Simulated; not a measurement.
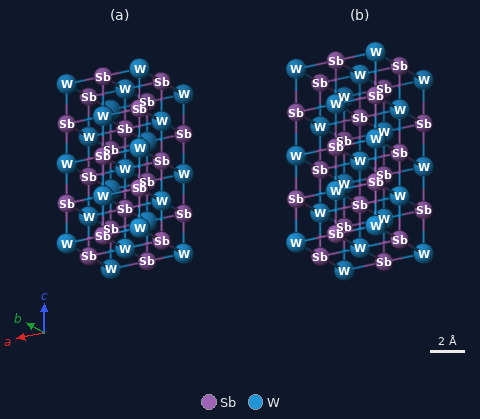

The structure of solid SbW (a generated structure, set up in Fm-3m) (coarse preliminary run) before (left) and after (right) a relaxation, at one scale.

The picture is a ball-and-stick view of the conventional cell (4 times the calculation's cell), repeated 1 × 1 × 2 with one cell outlined, seen from a free direction. Lengths and directions refer to the drawn axes.

Computed with an electronic-structure code, DFT PBE, scalar-relativistic, plane waves, PAW. Settings: plane-wave cutoff 420 eV; k-point mesh 6 × 6 × 6; occupations gaussian; smearing width 0.1 eV; no spin polarisation; cell and atoms relaxed; force threshold 0.05 eV/Å; at most 80 steps.

Summarise the run.

The energy falls by 718 meV per atom in 4 accepted moves (5 points after the start). All forces vanish by symmetry, so only the cell relaxes. Pressure: 60.38 GPa at the start and 0.17 GPa at the end. At 1 point the geometry stayed and the basis and grid were re-selected for the new cell (energy shift of 2.8 meV per atom at most each time). No atom moves by more than 0.005 Å relative to the cell. The volume changes by +29.2 %, with a = b = c 5.094 → 5.549 Å (+8.9 %). Near-neighbour distances that change, for instance: Sb–W 2.547 → 2.774 Å. The space group stays Fm-3m (No. 225).

Timing: the PBE cell relaxation behind this (2 atoms in its input) took 6.8 s on one thread (processor not recorded). The program was a development build.
